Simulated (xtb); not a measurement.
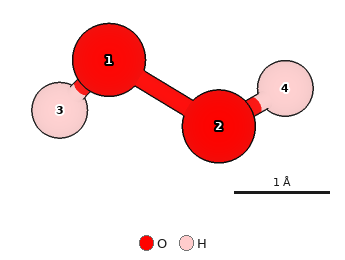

**Figure 1.** The structure as given in the input (ball-and-stick view, seen at a tilt; atoms are numbered from 1 in the order of the input).

# Geometry relaxation of H2O2 (part 1 of 3)

H2O2, SMILES OO, computed with GFN2-xTB (xtb 6.7.1 later snapshot).

### Log
```
* xtb version 6.7.1
   ID    Z sym.   atoms
    1    8 O      1, 2
    2    1 H      3, 4

           -------------------------------------------------
          |                Calculation Setup                |
           -------------------------------------------------

          program call               : xtb input.xyz -c 0 -u 0 --ohess crude
          coordinate file            : input.xyz
          omp threads                :                     1

           -------------------------------------------------
          |                 G F N 2 - x T B                 |
           -------------------------------------------------

      * Hamiltonian:
        H0-scaling (s, p, d)           1.850000    2.230000    2.230000
        zeta-weighting                 0.500000
      * Dispersion:
        s8                             2.700000
        a1                             0.520000
        a2                             5.000000
        s9                             5.000000
      * Repulsion:
        kExp                           1.500000    1.000000
        rExp                           1.000000
      * Coulomb:
        alpha                          2.000000
        third order                    shell-resolved
        anisotropic                    true
        a3                             3.000000
        a5                             4.000000
        cn-shift                       1.200000
        cn-exp                         4.000000
        max-rad                        5.000000

          ...................................................
          :                      SETUP                      :
          :.................................................:
          :  # basis functions                  10          :
          :  # atomic orbitals                  10          :
          :  # shells                            6          :
          :  # electrons                        14          :
          :  max. iterations                   250          :
          :  Hamiltonian                  GFN2-xTB          :
          :  restarted?                      false          :
          :  GBSA solvation                  false          :
          :  PC potential                    false          :
          :  electronic temp.          300.0000000     K    :
          :  accuracy                    1.0000000          :
          :  -> integral cutoff          0.2500000E+02      :
          :  -> integral neglect         0.1000000E-07      :
          :  -> SCF convergence          0.1000000E-05 Eh   :
          :  -> wf. convergence          0.1000000E-03 e    :
          :  Broyden damping             0.4000000          :
          :  net charge                          0          :
          :  unpaired electrons                  0          :
          ...................................................

 iter      E             dE          RMSdq      gap      omega  full diag
   1     -9.0908869 -0.909089E+01  0.594E+00    9.64       0.0  T
   2     -9.0916189 -0.732067E-03  0.354E+00    9.67       1.0  T
   3     -9.0919542 -0.335239E-03  0.256E-01    9.72       1.0  T
   4     -9.0919825 -0.283505E-04  0.591E-02    9.74       1.0  T
   5     -9.0919844 -0.190836E-05  0.342E-02    9.74       1.5  T
   6     -9.0919846 -0.181775E-06  0.720E-03    9.74       6.9  T
   7     -9.0919846 -0.327205E-07  0.170E-03    9.74      29.4  T
   8     -9.0919847 -0.327250E-08  0.440E-04    9.74     113.5  T
   9     -9.0919847 -0.185160E-09  0.271E-04    9.74     184.8  T

   *** convergence criteria satisfied after 9 iterations ***

         #    Occupation            Energy/Eh            Energy/eV
      -------------------------------------------------------------
         1        2.0000           -0.7350038             -20.0005
         2        2.0000           -0.7025328             -19.1169
         3        2.0000           -0.6232225             -16.9587
         4        2.0000           -0.6072110             -16.5231
         5        2.0000           -0.5703277             -15.5194
         6        2.0000           -0.4677970             -12.7294
         7        2.0000           -0.4433369             -12.0638 (HOMO)
         8                         -0.0854462              -2.3251 (LUMO)
         9                          0.1620568               4.4098
        10                          0.2490748               6.7777
      -------------------------------------------------------------
                  HL-Gap            0.3578907 Eh            9.7387 eV
             Fermi-level           -0.2643916 Eh           -7.1945 eV

 SCC (total)                   0 d,  0 h,  0 min,  0.001 sec
 SCC setup                      ...        0 min,  0.000 sec (  4.835%)
 Dispersion                     ...        0 min,  0.000 sec (  1.750%)
 classical contributions        ...        0 min,  0.000 sec (  0.349%)
 integral evaluation            ...        0 min,  0.000 sec (  8.413%)
 iterations                     ...        0 min,  0.001 sec ( 64.525%)
 molecular gradient             ...        0 min,  0.000 sec ( 13.281%)
 printout                       ...        0 min,  0.000 sec (  6.084%)

         :::::::::::::::::::::::::::::::::::::::::::::::::::::
         ::                     SUMMARY                     ::
         :::::::::::::::::::::::::::::::::::::::::::::::::::::
         :: total energy              -9.045321355792 Eh    ::
         :: gradient norm              0.109228702345 Eh/a0 ::
         :: HOMO-LUMO gap              9.738702127424 eV    ::
         ::.................................................::
         :: SCC energy                -9.091984652619 Eh    ::
         :: -> isotropic ES            0.030441102539 Eh    ::
         :: -> anisotropic ES         -0.003845873853 Eh    ::
         :: -> anisotropic XC         -0.011658408988 Eh    ::
         :: -> dispersion             -0.000470584291 Eh    ::
         :: repulsion energy           0.046663296827 Eh    ::
         :: add. restraining           0.000000000000 Eh    ::
         :: total charge               0.000000000000 e     ::
         :::::::::::::::::::::::::::::::::::::::::::::::::::::

      -----------------------------------------------------------
     |                   =====================                   |
     |                        A N C O P T                        |
     |                   =====================                   |
     |               Approximate Normal Coordinate               |
     |                Rational Function Optimizer                |
      -----------------------------------------------------------

          ...................................................
          :                      SETUP                      :
          :.................................................:
          :   optimization level             crude          :
          :   max. optcycles                   200          :
          :   ANC micro-cycles                  20          :
          :   degrees of freedom                 6          :
          :.................................................:
          :   RF solver                   davidson          :
          :   write xtbopt.log                true          :
          :   linear?                        false          :
          :   energy convergence         0.5000000E-03 Eh   :
          :   grad. convergence          0.1000000E-01 Eh/α :
          :   maximum RF displ.          1.0000000          :
          :   Hlow (freq-cutoff)         0.1000000E-01      :
          :   Hmax (freq-cutoff)         5.0000000          :
          :   S6 in model hess.         20.0000000          :
          ...................................................

generating ANC from exact Hessian ...
Using Lindh-Hessian (1995)
 Shifting diagonal of input Hessian by    0.0000000000000000
 Lowest  eigenvalues of input Hessian
    0.000000    0.000000    0.000000    0.000000    0.000000    0.000000
    0.055754    0.242221    0.363707    1.213492    1.433173    1.607684
 Highest eigenvalues
    0.055754    0.242221    0.363707    1.213492    1.433173    1.607684

........................................................................
.............................. CYCLE    1 ..............................
........................................................................

 iter      E             dE          RMSdq      gap      omega  full diag
   1     -9.0919847 -0.909198E+01  0.123E-05    9.74       0.0  T
   2     -9.0919847 -0.408562E-13  0.743E-06    9.74    6726.2  T
   3     -9.0919847 -0.195399E-13  0.176E-06    9.74   28358.5  T
     SCC iter.                  ...        0 min,  0.000 sec
     gradient                   ...        0 min,  0.000 sec
 * total energy  :    -9.0453214 Eh     change       -0.7441514E-10 Eh
   gradient norm :     0.1092289 Eh/α   predicted     0.0000000E+00 (-100.00%)
   displ. norm   :     0.1198751 α      lambda       -0.1026115E-01
   maximum displ.:     0.0657287 α      in ANC's #3, #5, #1, ...

........................................................................
.............................. CYCLE    2 ..............................
........................................................................

 iter      E             dE          RMSdq      gap      omega  full diag
   1     -9.0862722 -0.908627E+01  0.410E-01    8.80       0.0  T
   2     -9.0862786 -0.632926E-05  0.249E-01    8.80       1.0  T
   3     -9.0862812 -0.268072E-05  0.189E-02    8.80       2.6  T
   4     -9.0862815 -0.218120E-06  0.913E-03    8.80       5.5  T
   5     -9.0862815 -0.836461E-07  0.222E-03    8.80      22.5  T
   6     -9.0862815 -0.658221E-08  0.105E-03    8.80      47.6  T
   7     -9.0862815 -0.158778E-08  0.233E-04    8.80     214.5  T
   8     -9.0862815 -0.157705E-10  0.348E-05    8.80    1434.9  T
     SCC iter.                  ...        0 min,  0.000 sec
     gradient                   ...        0 min,  0.000 sec
 * total energy  :    -9.0517501 Eh     change       -0.6428753E-02 Eh
   gradient norm :     0.0300115 Eh/α   predicted    -0.5204300E-02 ( -19.05%)
   displ. norm   :     0.0970569 α      lambda       -0.1702886E-02
   maximum displ.:     0.0774559 α      in ANC's #1, #3, #4, ...

........................................................................
.............................. CYCLE    3 ..............................
........................................................................

 iter      E             dE          RMSdq      gap      omega  full diag
   1     -9.0836984 -0.908370E+01  0.233E-01    8.32       0.0  T
   2     -9.0837029 -0.444080E-05  0.142E-01    8.32       1.0  T
   3     -9.0837040 -0.114918E-05  0.165E-02    8.32       3.0  T
   4     -9.0837042 -0.136905E-06  0.583E-03    8.32       8.6  T
   5     -9.0837042 -0.301530E-07  0.156E-03    8.32      32.1  T
   6     -9.0837042 -0.357846E-08  0.633E-04    8.32      79.0  T
   7     -9.0837042 -0.520519E-09  0.218E-04    8.32     229.4  T
     SCC iter.                  ...        0 min,  0.000 sec
     gradient                   ...        0 min,  0.000 sec
 * total energy  :    -9.0528051 Eh     change       -0.1054971E-02 Eh
   gradient norm :     0.0091789 Eh/α   predicted    -0.8594643E-03 ( -18.53%)
   displ. norm   :     0.0697640 α      lambda       -0.3226622E-03
   maximum displ.:     0.0626799 α      in ANC's #1, #2, #3, ...

........................................................................
.............................. CYCLE    4 ..............................
........................................................................

 iter      E             dE          RMSdq      gap      omega  full diag
   1     -9.0831994 -0.908320E+01  0.120E-01    8.12       0.0  T
   2     -9.0832005 -0.107468E-05  0.743E-02    8.12       1.0  T
   3     -9.0832008 -0.364496E-06  0.751E-03    8.12       6.7  T
   4     -9.0832009 -0.268360E-07  0.272E-03    8.12      18.4  T
   5     -9.0832009 -0.453265E-08  0.841E-04    8.12      59.4  T
   6     -9.0832009 -0.932566E-09  0.296E-04    8.12     168.8  T
     SCC iter.                  ...        0 min,  0.000 sec
     gradient                   ...        0 min,  0.000 sec
 * total energy  :    -9.0530335 Eh     change       -0.2284244E-03 Eh
   gradient norm :     0.0114757 Eh/α   predicted    -0.1621150E-03 ( -29.03%)
   displ. norm   :     0.0898766 α      lambda       -0.2942566E-03
   maximum displ.:     0.0829253 α      in ANC's #1, #2, #6, ...

........................................................................
.............................. CYCLE    5 ..............................
........................................................................

 iter      E             dE          RMSdq      gap      omega  full diag
   1     -9.0833963 -0.908340E+01  0.130E-01    7.96       0.0  T
   2     -9.0833973 -0.104225E-05  0.810E-02    7.95       1.0  T
   3     -9.0833978 -0.455005E-06  0.693E-03    7.95       7.2  T
   4     -9.0833978 -0.201971E-07  0.265E-03    7.95      18.9  T
   5     -9.0833978 -0.236483E-08  0.775E-04    7.95      64.5  T
   6     -9.0833978 -0.473685E-09  0.222E-04    7.95     225.7  T
     SCC iter.                  ...        0 min,  0.000 sec
     gradient                   ...        0 min,  0.000 sec
 * total energy  :    -9.0532547 Eh     change       -0.2211746E-03 Eh
   gradient norm :     0.0136513 Eh/α   predicted    -0.1483181E-03 ( -32.94%)
   displ. norm   :     0.1288566 α      lambda       -0.3969072E-03
   maximum displ.:     0.1201362 α      in ANC's #1, #2, #6, ...

........................................................................
.............................. CYCLE    6 ..............................
........................................................................

 iter      E             dE          RMSdq      gap      omega  full diag
   1     -9.0840194 -0.908402E+01  0.167E-01    7.80       0.0  T
   2     -9.0840208 -0.134272E-05  0.104E-01    7.80       1.0  T
   3     -9.0840215 -0.709269E-06  0.781E-03    7.80       6.4  T
   4     -9.0840215 -0.199742E-07  0.275E-03    7.80      18.2  T
   5     -9.0840215 -0.114090E-08  0.781E-04    7.80      64.0  T
   6     -9.0840215 -0.190369E-09  0.128E-04    7.80     389.3  T
     SCC iter.                  ...        0 min,  0.000 sec
     gradient                   ...        0 min,  0.000 sec
 * total energy  :    -9.0535551 Eh     change       -0.3004226E-03 Eh
   gradient norm :     0.0140081 Eh/α   predicted    -0.2017495E-03 ( -32.84%)
   displ. norm   :     0.1582978 α      lambda       -0.5055228E-03
   maximum displ.:     0.1469980 α      in ANC's #1, #2, #6, ...

........................................................................
.............................. CYCLE    7 ..............................
........................................................................

 iter      E             dE          RMSdq      gap      omega  full diag
   1     -9.0849032 -0.908490E+01  0.189E-01    7.71       0.0  T
   2     -9.0849045 -0.136761E-05  0.117E-01    7.71       1.0  T
   3     -9.0849053 -0.818465E-06  0.810E-03    7.71       6.2  T
   4     -9.0849054 -0.165470E-07  0.198E-03    7.71      25.2  T
   5     -9.0849054 -0.976923E-09  0.584E-04    7.71      85.6  T
   6     -9.0849054 -0.181359E-09  0.185E-04    7.71     270.8  T
     SCC iter.                  ...        0 min,  0.000 sec
     gradient                   ...        0 min,  0.000 sec
 * total energy  :    -9.0539382 Eh     change       -0.3831471E-03 Eh
   gradient norm :     0.0116962 Eh/α   predicted    -0.2590929E-03 ( -32.38%)
   displ. norm   :     0.1614010 α      lambda       -0.5057468E-03
   maximum displ.:     0.1464506 α      in ANC's #1, #4, #6, ...

........................................................................
.............................. CYCLE    8 ..............................
........................................................................

 iter      E             dE          RMSdq      gap      omega  full diag
   1     -9.0860585 -0.908606E+01  0.186E-01    7.70       0.0  T
   2     -9.0860597 -0.120285E-05  0.115E-01    7.70       1.0  T
   3     -9.0860605 -0.748174E-06  0.793E-03    7.70       6.3  T
   4     -9.0860605 -0.139906E-07  0.241E-03    7.70      20.7  T
   5     -9.0860605 -0.177293E-08  0.733E-04    7.70      68.2  T
   6     -9.0860605 -0.417929E-09  0.251E-04    7.70     199.3  T
     SCC iter.                  ...        0 min,  0.000 sec
     gradient                   ...        0 min,  0.000 sec
 * total energy  :    -9.0542986 Eh     change       -0.3603396E-03 Eh
   gradient norm :     0.0075037 Eh/α   predicted    -0.2594587E-03 ( -28.00%)
   displ. norm   :     0.1741225 α      lambda       -0.2776681E-03
   maximum displ.:     0.1600652 α      in ANC's #1, #4, #6, ...

   *** GEOMETRY OPTIMIZATION CONVERGED AFTER 8 ITERATIONS ***

------------------------------------------------------------------------
 total energy gain   :        -0.0089772 Eh       -5.6333 kcal/mol
 total RMSD          :         0.3628907 a0        0.1920 Å
 total power (kW/mol):        -2.9462151 (step)-6369.0261 (real)
------------------------------------------------------------------------
```

Time and hardware: the xtb run behind this (4 atoms in its input) needed 0.03 s of wall time on one thread of Arm Neoverse V2. The command was `xtb input.xyz -c 0 -u 0 --ohess crude > out.txt 2> xtb.err`. The host was shared with other jobs, which can slow a run.
